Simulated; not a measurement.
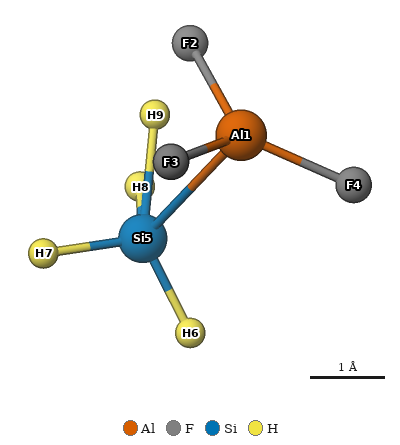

Fig. 1: The structure as given in the input (ball-and-stick view, seen at a tilt; atoms are numbered from 1 in the order of the input). Sticks mark near contacts. Bond lengths as drawn: Al–F 1.69 to 2.04 Å, Al–Si 2.62 Å and H–Si 1.46 to 1.71 Å.

**AlSiH₄F₃: geometry relaxation**

- system: AlSiH₄F₃
- method: RKS PBE/def2-SVP

The input holds or restrains some coordinates. It belongs to a series of runs on one base structure; here: pulled along the bonds that form and break, towards end B. Figures and captions count atoms from 1; the log counts them from 0 in places.

### The input
```yaml
crystal:
  periodic: [false, false, false]
  atoms:
    - { symbol: Al, position_ang: [0.0, 0.0, 0.0] }
    - { symbol: F, position_ang: [0.0, 0.0, 2.04] }
    - { symbol: F, position_ang: [1.4635, 0.0, -0.845] }
    - { symbol: F, position_ang: [-1.4635, 0.0, -0.845] }
    - { symbol: Si, position_ang: [0.1095, -2.4839, 0.8261] }
    - { symbol: H, position_ang: [-0.6805, -3.3291, -0.0645] }
    - { symbol: H, position_ang: [1.4971, -2.9379, 0.8228] }
    - { symbol: H, position_ang: [-0.427, -2.571, 2.1812] }
    - { symbol: H, position_ang: [0.0527, -1.1948, 1.9546] }
basis:
  gaussian: { orbitals: def2-SVP }
hamiltonian:
  xc: pbe
relax:
  f_tol: 0.15
  max_steps: 25
  restrain:
    - { distance: [0, 4], at: 2.32, k: 30.0 }
    - { distance: [8, 1], at: 0.92, k: 30.0 }
    - { distance: [0, 1], at: 2.89, k: 30.0 }
    - { distance: [8, 4], at: 2.66, k: 30.0 }
```

Launched with:
```bash
dft run input.yaml --threads 2 --pin off --max-ram 3072MiB --backend cpu --events-out ev --progress --plain --runs-dir out
```

### What the program printed
```
The last accepted step is kept in [file] (removed where the run ends without a failure and the disk answers)
Engine: dft, x86_64-unknown-linux-gnu
Functional definition: PBE
  parameter kappa = 0.804
  parameter beta = 0.06672455060314922
  exchange = pbe_x(kappa = kappa, mu = beta*pi^2/3)
  correlation = pbe_c(beta = beta)
1065 factors; their error is unknown
mean field evaluation 1: about -22660.7338 eV, gradient 5.7e1 eV
mean field evaluation 2: about -22634.1625 eV, gradient 1.4e2 eV
mean field evaluation 4: about -22666.0589 eV, gradient 9.6e0 eV
mean field evaluation 8: about -22666.2120 eV, gradient 1.6e-1 eV
mean field evaluation 16: about -22666.1349 eV, gradient 4.0e-4 eV
mean field -22666.13492904 eV, -832.9650949843 hartree, gradient 2.2e-5 eV, S^2 0.000000; 0 other end points of the search recorded, 0 dependent functions left out
the calculation of the forces begins
reference -22666.13497099 eV, -832.9650965257 hartree; 29, 29 occupied and 69, 69 virtual orbitals, 1065 factors
relax step   1: F+E_penalty+E_count = -22666.13492904 eV  Δ(F+E_penalty+E_count) = +0.000e0 eV  max|allowed force component| = 2.749e0 eV/Å  E_restraint = 26.77258252 eV  max|allowed force component, restraints' pulls added| = 3.147e1 eV/Å  Δτ_max = 0.0000 Å  (28 SCF iters, accepted)
  distance Al 0 - Si 4 = 2.6200 Å
  distance H 8 - F 1 = 1.1990 Å
  distance Al 0 - F 1 = 2.0400 Å
  distance H 8 - Si 4 = 1.7142 Å
these checks for a lower state are left out or cut short: starts, cluster_reference, orbital_swaps, neighbouring_geometries, increment
1065 factors; their error is unknown
mean field -22666.55057935 eV, -832.9803698512 hartree, gradient 2.6e-5 eV, S^2 0.000000; 0 other end points of the search recorded, 0 dependent functions left out
[... from here on the field's lines of each further geometry are left out, up to the last ...]
relax step   2: F+E_penalty+E_count = -22666.55057935 eV  Δ(F+E_penalty+E_count) = -4.157e-1 eV  max|allowed force component| = 2.569e0 eV/Å  E_restraint = 12.65811561 eV  max|allowed force component, restraints' pulls added| = 1.981e1 eV/Å  Δτ_max = 0.1947 Å  (34 SCF iters, accepted)
relax step   3: F+E_penalty+E_count = -22666.65279573 eV  Δ(F+E_penalty+E_count) = -1.022e-1 eV  max|allowed force component| = 2.829e0 eV/Å  E_restraint = 3.89754476 eV  max|allowed force component, restraints' pulls added| = 9.643e0 eV/Å  Δτ_max = 0.1947 Å  (34 SCF iters, accepted)
relax step   4: F+E_penalty+E_count = -22666.90458404 eV  Δ(F+E_penalty+E_count) = -2.518e-1 eV  max|allowed force component| = 2.670e0 eV/Å  E_restraint = 0.35019854 eV  max|allowed force component, restraints' pulls added| = 2.847e0 eV/Å  Δτ_max = 0.1947 Å  (35 SCF iters, accepted)
relax step   5: F+E_penalty+E_count = -22667.13211866 eV  Δ(F+E_penalty+E_count) = -2.275e-1 eV  max|allowed force component| = 2.120e0 eV/Å  E_restraint = 0.19272499 eV  max|allowed force component, restraints' pulls added| = 1.957e0 eV/Å  Δτ_max = 0.2000 Å  (34 SCF iters, accepted)
relax step   6: F+E_penalty+E_count = -22667.30465158 eV  Δ(F+E_penalty+E_count) = -1.725e-1 eV  max|allowed force component| = 9.084e-1 eV/Å  E_restraint = 0.02448732 eV  max|allowed force component, restraints' pulls added| = 9.784e-1 eV/Å  Δτ_max = 0.2000 Å  (32 SCF iters, accepted)
relax step   7: F+E_penalty+E_count = -22667.35067562 eV  Δ(F+E_penalty+E_count) = -4.602e-2 eV  max|allowed force component| = 9.031e-1 eV/Å  E_restraint = 0.02665273 eV  max|allowed force component, restraints' pulls added| = 2.814e-1 eV/Å  Δτ_max = 0.1984 Å  (34 SCF iters, accepted)
relax step   8: F+E_penalty+E_count = -22667.36195985 eV  Δ(F+E_penalty+E_count) = -1.128e-2 eV  max|allowed force component| = 7.953e-1 eV/Å  E_restraint = 0.02014880 eV  max|allowed force component, restraints' pulls added| = 9.586e-2 eV/Å  Δτ_max = 0.1542 Å  (28 SCF iters, accepted)
relax step   9: F+E_penalty+E_count = -22667.34717719 eV  Δ(F+E_penalty+E_count) = +1.478e-2 eV  max|allowed force component| = 1.080e0 eV/Å  E_restraint = 0.02084866 eV  max|allowed force component, restraints' pulls added| = 4.956e-1 eV/Å  Δτ_max = 0.1952 Å  (27 SCF iters, rejected (line search))
relax step  10: F+E_penalty+E_count = -22667.36361150 eV  Δ(F+E_penalty+E_count) = -1.652e-3 eV  max|allowed force component| = 8.375e-1 eV/Å  E_restraint = 0.02019724 eV  max|allowed force component, restraints' pulls added| = 4.437e-1 eV/Å  Δτ_max = 0.0952 Å  (28 SCF iters, accepted)
the calculation of the forces begins
reference -22667.36511428 eV, -833.0103034580 hartree; 29, 29 occupied and 69, 69 virtual orbitals, 1065 factors
relax step  11: F+E_penalty+E_count = -22667.36507246 eV  Δ(F+E_penalty+E_count) = -1.461e-3 eV  max|allowed force component| = 7.720e-1 eV/Å  E_restraint = 0.01799700 eV  max|allowed force component, restraints' pulls added| = 6.502e-2 eV/Å  Δτ_max = 0.1000 Å  (28 SCF iters, accepted)
  distance Al 0 - Si 4 = 2.3486 Å
  distance H 8 - F 1 = 0.9351 Å
  distance Al 0 - F 1 = 2.8776 Å
  distance H 8 - Si 4 = 2.6607 Å
1065 factors; their error is unknown
mean field evaluation 96: about -22667.4415 eV, gradient 9.1e-2 eV
```

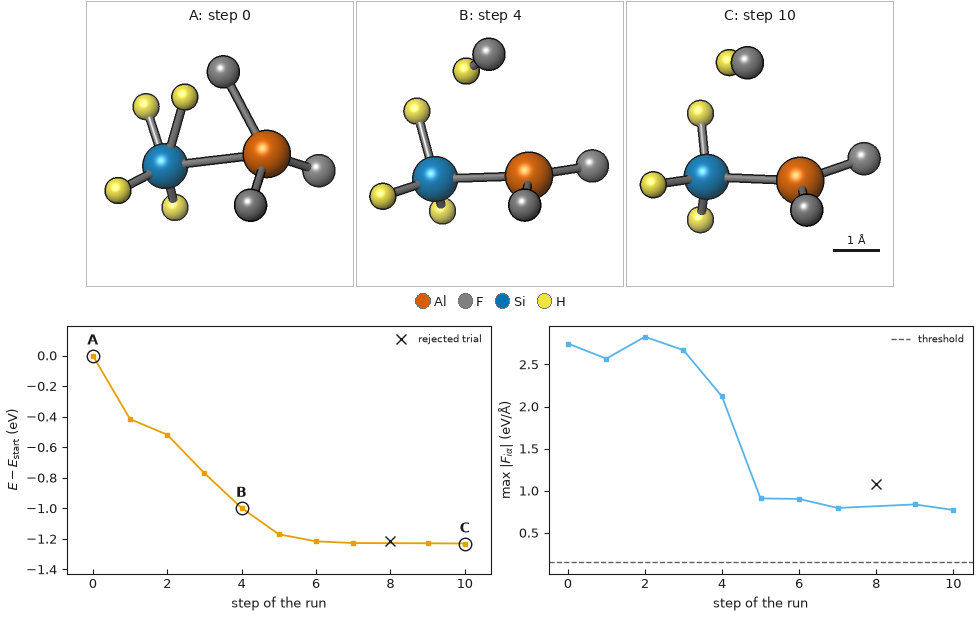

Fig. 2: Frames of the restrained relaxation (ball-and-stick view, seen at a tilt) above the curves, on which the letters mark them (the first geometry is step 0 here and step 1 in the log).

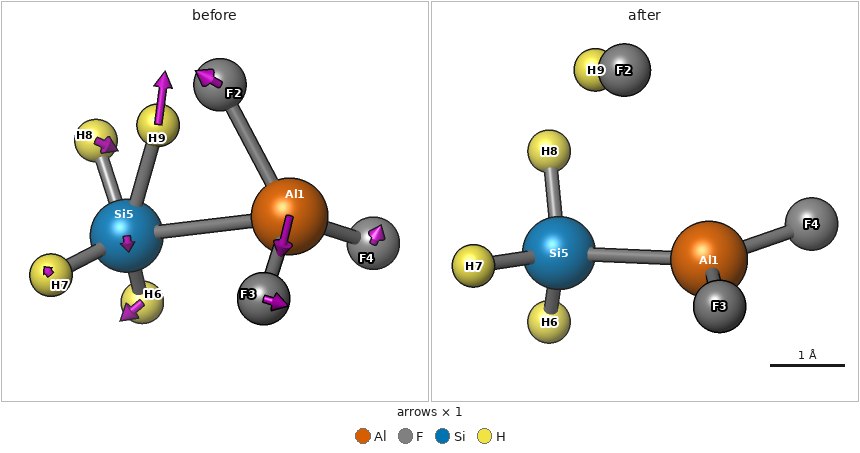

Fig. 3: Before (left) and after (right) the restrained relaxation, at one scale (ball-and-stick view, seen at a tilt). The pink arrows give the displacements, at true length. The atom that moves furthest after the best rigid fit is H9 (0.76 Å). By element the largest moves are H 0.76 Å, Al 0.66 Å, F 0.46 Å, Si 0.24 Å. Among the contacts that change: Si5–H9 1.714 → 2.661 Å, Al1–F2 2.040 → 2.878 Å, Al1–Si5 2.620 → 2.349 Å, F2–H9 1.199 → 0.935 Å. New bonds form: F2–H9 (1.20 → 0.94 Å). Bonds break: Al1–F2 (2.04 → 2.88 Å). Among the angles that change: F3–Al1–Si5 97.0° → 122.3°, F4–Al1–Si5 101.2° → 120.0°, Al1–Si5–H6 109.5° → 115.4°. The energy falls by 1.230 eV in 10 geometry steps. Largest force component: 2.7 eV/Å at the start, 0.77 eV/Å at the end. The line search rejected the trial step at point 8 (counted from 0) and went back. (Atoms are counted from 1 in the order of the input.)

```
mean field -22667.36507246 eV, -833.0103019212 hartree, gradient 1.6e-5 eV, S^2 0.000000; 1 other end points of the search recorded, 0 dependent functions left out
the calculation of the forces begins
reference -22667.36511428 eV, -833.0103034580 hartree; 29, 29 occupied and 69, 69 virtual orbitals, 1065 factors
Total energy: -22667.36511428 eV, -833.0103034580 hartree
Atom 0 at     0.035672    -0.482157    -0.454971 Å, force     0.015396     0.755478     0.001426 eV/Å
Atom 1 at     0.307214    -0.043183     2.375922 Å, force     0.205438     0.357437    -0.429796 eV/Å
Atom 2 at     1.396607     0.244699    -1.102210 Å, force    -0.000015     0.018522    -0.014633 eV/Å
Atom 3 at    -1.435481     0.284063    -0.683413 Å, force    -0.002969     0.016687     0.001274 eV/Å
Atom 4 at     0.116752    -2.575406     0.606846 Å, force     0.016943    -0.772031     0.337645 eV/Å
Atom 5 at    -0.525568    -3.708502    -0.148316 Å, force     0.021423    -0.005349    -0.000761 eV/Å
Atom 6 at     1.515437    -2.963839     0.998696 Å, force    -0.001054    -0.009917    -0.008776 eV/Å
Atom 7 at    -0.669614    -2.461924     1.903391 Å, force    -0.022680    -0.005321     0.006679 eV/Å
Atom 8 at    -0.189219    -0.810451     2.574255 Å, force    -0.232483    -0.355506     0.106942 eV/Å
Dipole moment:    -0.104045    -0.510321     0.272534 e Å
```

### Trajectory as extended XYZ (Å, eV, eV/Å), 11 frames, from step=1 to step=11
```
9
Properties=species:S:1:pos:R:3:forces:R:3 step=1 energy=-22666.13493
Al    0.0000    0.0000    0.0000    0.0964  -2.7489   0.8416
F     0.0000    0.0000    2.0400    0.1116   0.4875  -0.6899
F     1.4635    0.0000   -0.8450   -0.2959   0.8889   0.3051
F    -1.4635    0.0000   -0.8450    0.2921   0.8339   0.4002
Si    0.1095   -2.4839    0.8261    0.6494   0.1152  -1.9092
H    -0.6805   -3.3291   -0.0645   -0.6653  -0.4246  -0.2397
H     1.4971   -2.9379    0.8228    0.6994  -0.4370   0.2426
H    -0.4270   -2.5710    2.1812   -0.3137  -0.5080   1.3630
H     0.0527   -1.1948    1.9546   -0.5740   1.7929  -0.3137
9
Properties=species:S:1:pos:R:3:forces:R:3 step=2 energy=-22666.55058
Al    0.0027   -0.1040   -0.0927    0.0146  -2.5689   0.8844
F     0.0010    0.0093    2.1897    0.1746  -0.9643  -0.7877
F     1.4766    0.0099   -0.8580    0.3053   0.9538  -0.1124
F    -1.4750    0.0093   -0.8561   -0.2319   0.8662   0.0166
Si    0.1166   -2.5328    0.7048    0.5757   2.1216   1.1920
H    -0.6974   -3.3469   -0.0813   -1.3432  -1.5148  -1.1370
H     1.5075   -2.9453    0.8220    0.7782  -0.5090   0.0351
H    -0.4207   -2.5751    2.1682    0.1725  -0.0906  -0.2807
H     0.0405   -1.0411    2.0735   -0.4458   1.7061   0.1895
9
Properties=species:S:1:pos:R:3:forces:R:3 step=3 energy=-22666.65280
Al    0.0055   -0.2263   -0.2111   -0.0689  -1.9601   0.8917
F     0.0032    0.0098    2.3337    0.0533   2.2251  -0.3325
F     1.4911    0.0267   -0.8684    0.7906   0.9882  -0.3993
F    -1.4874    0.0243   -0.8640   -0.6439   0.8565  -0.2494
Si    0.1269   -2.5489    0.6022    0.6197   2.2670   2.8288
H    -0.7191   -3.3750   -0.1022   -1.5507  -1.9262  -1.3875
H     1.5175   -2.9522    0.8200    0.6372  -0.4790  -0.1567
H    -0.4142   -2.5714    2.1490    0.3435   0.0256  -1.2135
H     0.0283   -0.9038    2.2110   -0.1809  -1.9971   0.0185
9
Properties=species:S:1:pos:R:3:forces:R:3 step=4 energy=-22666.90458
Al    0.0064   -0.3802   -0.3158    0.1542   0.1353  -0.3965
F     0.0065    0.0877    2.4498    0.0620   2.1341  -0.4454
F     1.5376    0.0774   -0.8865   -0.7243   0.3800   0.1684
F    -1.5270    0.0670   -0.8749    0.6195   0.3095   0.1945
Si    0.1369   -2.5710    0.5502    0.1896   0.8566   2.6702
H    -0.7540   -3.4371   -0.1348   -0.8280  -1.3026  -0.8071
H     1.5368   -2.9730    0.8063    0.3735  -0.3937  -0.2645
H    -0.4027   -2.5670    2.0898    0.2846   0.0951  -1.1857
H     0.0114   -0.8205    2.3861   -0.1311  -2.2143   0.0662
9
Properties=species:S:1:pos:R:3:forces:R:3 step=5 energy=-22667.13212
Al    0.0316   -0.4329   -0.3391    0.1020   0.4801  -0.1166
F     0.0443    0.1352    2.4284    0.1923   0.7494  -0.5409
F     1.5169    0.1363   -0.8898   -0.4097   0.2812   0.0294
F    -1.4952    0.1272   -0.7788    0.4320   0.1523   0.0840
Si    0.1756   -2.6005    0.5725    0.0704   0.4820   2.1202
H    -0.7466   -3.4641   -0.1079   -0.6826  -1.0401  -0.6112
H     1.5649   -3.0871    0.7548    0.2616  -0.2469  -0.1650
H    -0.3634   -2.5654    2.0860    0.2606   0.0721  -0.9685
H    -0.1762   -0.7654    2.3441   -0.2267  -0.9300   0.1686
9
Properties=species:S:1:pos:R:3:forces:R:3 step=6 energy=-22667.30465
Al    0.0445   -0.4916   -0.4514    0.3605   0.7687   0.4426
F     0.0055    0.1753    2.3523    0.0376  -0.2633  -0.4101
F     1.4983    0.2781   -0.7903   -0.2634  -0.0283  -0.1193
F    -1.4311    0.1799   -0.8166   -0.2049   0.2178  -0.2233
Si    0.1108   -2.5964    0.5915   -0.0841  -0.9084   0.6108
H    -0.7443   -3.6546   -0.0470   -0.0178  -0.0218  -0.0479
H     1.5217   -3.0932    0.6720    0.1116  -0.0754   0.0233
H    -0.3866   -2.5586    2.0557    0.1177   0.1851  -0.3458
H    -0.0671   -0.7556    2.5041   -0.0572   0.1256   0.0698
9
Properties=species:S:1:pos:R:3:forces:R:3 step=7 energy=-22667.35068
Al    0.0598   -0.4714   -0.4102    0.2383   0.8944  -0.1808
F     0.0385    0.0746    2.4094    0.1359   0.3767  -0.4845
F     1.4541    0.2775   -0.9837   -0.2058  -0.1095   0.1461
F    -1.3921    0.2488   -0.8244   -0.0574   0.0001   0.0581
Si    0.1500   -2.5918    0.6081    0.1568  -0.9031   0.1056
H    -0.7205   -3.6505   -0.0248    0.0342   0.0784   0.0029
H     1.5566   -3.1349    0.7216   -0.1210   0.0854   0.0342
H    -0.3779   -2.4549    2.0148   -0.0756  -0.0275   0.2196
H    -0.2167   -0.8140    2.5593   -0.1054  -0.3948   0.0988
9
Properties=species:S:1:pos:R:3:forces:R:3 step=8 energy=-22667.36196
Al    0.0487   -0.4818   -0.4306   -0.0824   0.7953   0.0200
F     0.1693    0.0554    2.3924    0.1620   0.3385  -0.4805
F     1.4308    0.2635   -1.0031    0.0396   0.0423  -0.0246
F    -1.4234    0.2481   -0.7579    0.0315  -0.0063   0.0178
Si    0.1288   -2.5901    0.6044    0.0255  -0.7482   0.3617
H    -0.6289   -3.6771   -0.1018   -0.0405  -0.0376  -0.0378
H     1.5344   -3.0603    0.8442    0.0400   0.0058   0.0345
H    -0.5253   -2.4768    1.9752   -0.0020   0.0062  -0.0107
H    -0.1825   -0.7976    2.5473   -0.1738  -0.3960   0.1198
9
Properties=species:S:1:pos:R:3:forces:R:3 step=9 energy=-22667.34718 accepted=F
Al    0.0353   -0.4887   -0.4668   -0.3709   0.7304   0.1376
F     0.2600    0.0150    2.3697    0.0939   0.1413  -0.4045
F     1.3954    0.2667   -1.0534    0.2654   0.1259  -0.1321
F    -1.4390    0.2669   -0.7283    0.0684  -0.0308  -0.0105
Si    0.0903   -2.5792    0.5989   -0.0194  -1.0797   0.3452
H    -0.5276   -3.7441   -0.1719    0.1254   0.2824   0.1945
H     1.5000   -2.9626    0.9950   -0.1412   0.0273  -0.0196
H    -0.7064   -2.4593    1.9045    0.1146  -0.0216  -0.1814
H    -0.0563   -0.8314    2.6226   -0.1362  -0.1751   0.0708
9
Properties=species:S:1:pos:R:3:forces:R:3 step=10 energy=-22667.36361
Al    0.0455   -0.4877   -0.4418   -0.2279   0.8375   0.0490
F     0.2384    0.0289    2.3840    0.0489   0.0612  -0.4216
F     1.4118    0.2592   -1.0418    0.1025   0.0655  -0.0653
F    -1.4342    0.2596   -0.7107    0.1279  -0.0599   0.0181
Si    0.1227   -2.5898    0.6014    0.0117  -0.7553   0.4701
H    -0.5780   -3.6945   -0.1400   -0.0028  -0.0246  -0.0012
H     1.5271   -3.0206    0.9305   -0.0316   0.0059  -0.0036
H    -0.6088   -2.4702    1.9408    0.0503  -0.0066  -0.1143
H    -0.1727   -0.8016    2.5478   -0.0790  -0.1237   0.0688
9
Properties=species:S:1:pos:R:3:forces:R:3 step=11 energy=-22667.36507
Al    0.0357   -0.4822   -0.4550    0.0154   0.7555   0.0014
F     0.3072   -0.0432    2.3759    0.2054   0.3574  -0.4298
F     1.3966    0.2447   -1.1022    0.0000   0.0185  -0.0146
F    -1.4355    0.2841   -0.6834   -0.0030   0.0167   0.0013
Si    0.1168   -2.5754    0.6068    0.0169  -0.7720   0.3376
H    -0.5256   -3.7085   -0.1483    0.0214  -0.0053  -0.0008
H     1.5154   -2.9638    0.9987   -0.0011  -0.0099  -0.0088
H    -0.6696   -2.4619    1.9034   -0.0227  -0.0053   0.0067
H    -0.1892   -0.8105    2.5743   -0.2325  -0.3555   0.1069
```

### Results in brief

```json
{"quantity": "outcome", "value": "converged under the restraints of the input"}
{"quantity": "total energy", "value": "−22667.3651 eV"}
{"quantity": "mean-field energy", "value": "−22667.3651 eV"}
{"quantity": "largest force (length of the vector) at the end, held atoms and coordinates included", "value": "0.843 eV/Å"}
{"quantity": "hardware", "value": "2 threads of AMD EPYC (Zen 3), 32 GiB of memory available, shared host"}
{"quantity": "wall time", "value": "14 s (CPU time 28 s)"}
{"quantity": "peak memory", "value": "0.15 GiB"}
```
